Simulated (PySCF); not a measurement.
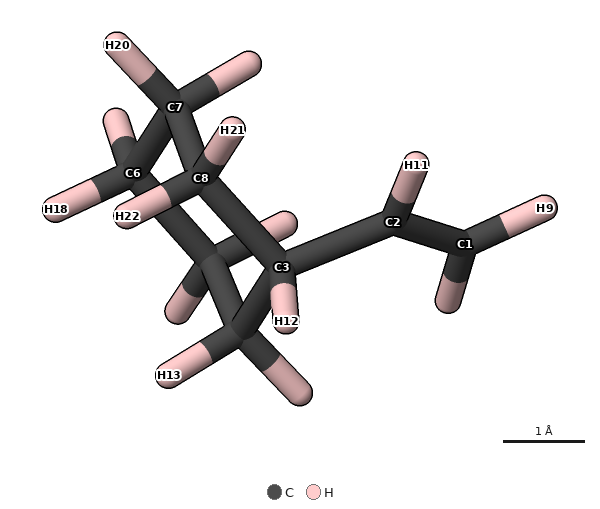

**Figure 1.** The structure (stick view, seen at a tilt; atoms are numbered from 1 in the order of the input). Bond lengths as drawn: C–C 1.33 to 1.54 Å and C–H 1.09 to 1.11 Å.

# Spin–spin coupling calculation of C8H14

C8H14, computed with B3LYP/pcSseg-1 H:pcJ-1 indirect spin-spin coupling, non-relativistic, gas phase (PySCF 2.14.0).

The geometry comes from this level: PBE0-D3(BJ)/def2-SVP.

## Input
```
{"job": {"xc": "B3LYP", "basis": {"default": "pcSseg-1", "H": "pcJ-1"}, "nuclei": ["H", "F", "P", "Si", "B"], "kind": "j"}, "charge": 0, "multiplicity": 1}
C      2.286046    -0.740148    -1.065000
C      1.869920     0.227070    -0.245629
C      0.826977     0.140242     0.837182
C     -0.013021    -1.140733     0.825846
C     -1.025039    -1.178919    -0.317833
C     -1.908716     0.064568    -0.327152
C     -1.069630     1.337835    -0.353183
C     -0.091469     1.372487     0.815456
H      3.080219    -0.557093    -1.793528
H      1.863327    -1.748976    -1.042987
H      2.347835     1.212960    -0.331006
H      1.386860     0.171923     1.791701
H     -0.558414    -1.197299     1.784288
H      0.640379    -2.027921     0.798329
H     -0.493865    -1.246165    -1.282005
H     -1.642744    -2.088599    -0.239555
H     -2.597309     0.038240    -1.187465
H     -2.543912     0.069336     0.578148
H     -0.506497     1.384260    -1.302697
H     -1.718368     2.228707    -0.331396
H      0.516481     2.292487     0.786772
H     -0.659467     1.405121     1.761973
```

The first line tells a small driver script what to run in PySCF; the rest is the geometry in Å.

Run on 1 CPU thread, shared host.

Run as:
```bash
OMP_NUM_THREADS=1 python <driver script> task.json out
```

## The program's output
```
coarse grid: 17368 points
cycle   1  E = -313.1079288451  dE =  6.956e-01  |g| = 5.257e-01  |ddm| = 3.579e+00
cycle   2  E = -313.0607926323  dE =  4.714e-02  |g| = 6.864e-01  |ddm| = 1.101e+00
cycle   3  E = -313.1846721287  dE = -1.239e-01  |g| = 6.999e-02  |ddm| = 6.883e-01
cycle   4  E = -313.1855443834  dE = -8.723e-04  |g| = 3.024e-02  |ddm| = 9.549e-02
cycle   5  E = -313.1857165500  dE = -1.722e-04  |g| = 1.539e-02  |ddm| = 3.443e-02
cycle   6  E = -313.1857751756  dE = -5.863e-05  |g| = 3.838e-03  |ddm| = 1.481e-02
cycle   7  E = -313.1857789247  dE = -3.749e-06  |g| = 3.253e-04  |ddm| = 3.449e-03
final grid: 164872 points
cycle   8  E = -313.2560985651  dE = -7.121e-05  |g| = 6.687e-03  |ddm| = 4.022e-02
cycle   9  E = -313.2560899930  dE =  8.572e-06  |g| = 8.833e-03  |ddm| = 1.338e-02
cycle  10  E = -313.2561100849  dE = -2.009e-05  |g| = 8.862e-04  |ddm| = 8.350e-03
cycle  11  E = -313.2561102272  dE = -1.422e-07  |g| = 4.284e-04  |ddm| = 1.144e-03
cycle  12  E = -313.2561102703  dE = -4.310e-08  |g| = 1.325e-04  |ddm| = 4.143e-04
cycle  13  E = -313.2561102745  dE = -4.237e-09  |g| = 3.392e-05  |ddm| = 1.365e-04
cycle  14  E = -313.2561102748  dE = -2.902e-10  |g| = 3.718e-06  |ddm| = 3.300e-05
```

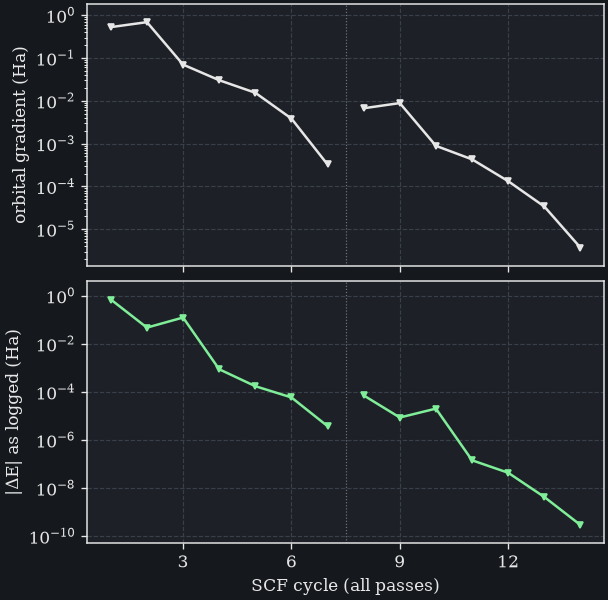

**Figure 2.** Convergence of the self-consistent field: orbital gradient and size of the energy change against the SCF cycle. The dotted line marks the change from a coarse to the final integration grid. The first 7 cycles use a coarse grid, the final grid takes over at cycle 8, and the field converges after 14 cycles in all.

```
converged SCF energy = -313.2561102748

Indirect spin-spin couplings (Hz)
  i      j    bonds     total        FC       PSO       DSO        SD
  8 H    9 H    2      1.558     1.641     3.109    -3.192         -
  8 H   10 H    3     12.213    12.658    -0.078    -0.366         -
  8 H   11 H    4     -4.044    -3.777     1.148    -1.415         -
  8 H   12 H    5     -0.346    -0.092     1.219    -1.474         -
  8 H   13 H    5     -0.177    -0.001     0.718    -0.894         -
  8 H   15 H    6     -0.172    -0.009     0.824    -0.987         -
  8 H   17 H    7     -0.153     0.025     0.900    -1.077         -
  8 H   21 H    5      0.368     0.572     1.097    -1.300         -
  9 H   10 H    3     18.650    19.533     2.121    -3.004         -
  9 H   11 H    4     -3.892    -3.690     0.636    -0.837         -
  9 H   12 H    5     -0.170    -0.047     0.772    -0.895         -
  9 H   14 H    6      0.207    -0.190    -2.128     2.526         -
  9 H   19 H    6     -0.160     0.011     0.865    -1.036         -
  9 H   20 H    5     -0.196     0.018     0.949    -1.164         -
 10 H   11 H    3      3.347     3.390     0.379    -0.422         -
 10 H   12 H    4      1.027     1.247     1.434    -1.654         -
 10 H   13 H    4     -0.698    -0.417     1.249    -1.531         -
 10 H   18 H    5      0.186     0.042    -0.803     0.947         -
 10 H   21 H    4     -0.244    -0.084     1.075    -1.234         -
 11 H   12 H    3      5.813     5.751    -0.391     0.452         -
 11 H   13 H    3      2.428     2.477     0.103    -0.152         -
 11 H   14 H    4     -0.943    -0.705     1.320    -1.558         -
 11 H   15 H    4      0.401     0.596     1.380    -1.575         -
 11 H   16 H    5      0.473     0.720     1.421    -1.668         -
 11 H   18 H    4     -0.788    -0.565     1.321    -1.545         -
 11 H   19 H    4      0.661     0.852     1.403    -1.594         -
 11 H   20 H    3      2.712     2.734     0.112    -0.134         -
 11 H   21 H    3      6.145     6.091    -0.347     0.401         -
 12 H   13 H    2    -15.543   -15.590     1.653    -1.606         -
 12 H   14 H    3     15.072    15.440     2.135    -2.503         -
 12 H   15 H    3      4.553     4.592    -0.008    -0.031         -
 12 H   16 H    4     -0.607    -0.386     1.217    -1.437         -
 12 H   18 H    5     -0.252    -0.001     1.180    -1.430         -
 12 H   20 H    4     -0.254    -0.050     1.198    -1.402         -
 13 H   14 H    3      4.185     4.218    -0.074     0.041         -
 13 H   15 H    3      3.229     3.289     0.117    -0.178         -
 13 H   16 H    4      1.372     1.578     1.412    -1.618         -
 13 H   17 H    4     -0.583    -0.376     1.179    -1.387         -
 13 H   19 H    5      0.454     0.706     1.438    -1.689         -
 13 H   20 H    4      2.067     2.293     1.484    -1.711         -
 13 H   21 H    4     -0.285    -0.083     1.190    -1.393         -
 14 H   15 H    2    -14.912   -14.938     1.749    -1.723         -
 14 H   16 H    3      4.472     4.503    -0.030    -0.002         -
 14 H   17 H    3     14.507    14.883     2.156    -2.532         -
 14 H   19 H    4     -0.585    -0.369     1.174    -1.389         -
 14 H   21 H    5     -0.259    -0.006     1.170    -1.423         -
 15 H   16 H    3      3.073     3.172     0.233    -0.332         -
 15 H   17 H    3      4.416     4.463     0.054    -0.102         -
 15 H   18 H    4     -0.582    -0.363     1.207    -1.425         -
 15 H   19 H    4      1.349     1.563     1.444    -1.658         -
 15 H   20 H    5      0.374     0.628     1.439    -1.694         -
 16 H   17 H    2    -14.618   -14.612     1.833    -1.839         -
 16 H   18 H    3      3.957     4.008     0.052    -0.104         -
 16 H   19 H    3      3.430     3.527     0.212    -0.309         -
 16 H   20 H    4      1.450     1.660     1.431    -1.642         -
 16 H   21 H    4     -0.541    -0.320     1.210    -1.431         -
 17 H   18 H    3     14.363    14.744     2.178    -2.559         -
 17 H   19 H    3      3.970     4.027     0.093    -0.151         -
 17 H   20 H    4     -0.540    -0.328     1.178    -1.391         -
 18 H   19 H    2    -14.780   -14.794     1.785    -1.771         -
 18 H   20 H    3      3.819     3.857     0.013    -0.051         -
 18 H   21 H    3     14.996    15.374     2.167    -2.545         -
 19 H   20 H    3      3.559     3.630     0.122    -0.193         -
 19 H   21 H    3      3.933     3.990     0.089    -0.146         -
 20 H   21 H    2    -14.761   -14.785     1.727    -1.703         -
```

## Results in brief

| quantity | value |
| --- | --- |
| outcome | converged |
| total energy | −313.256110 hartree |
| HOMO | −7.00 eV |
| LUMO | 0.14 eV |
| dipole moment | 0.34 D |
| wall time | 76 s |
| peak memory | 1.2 GiB |

Hardware used: one thread of Arm Neoverse V1. The machine was shared with other jobs.
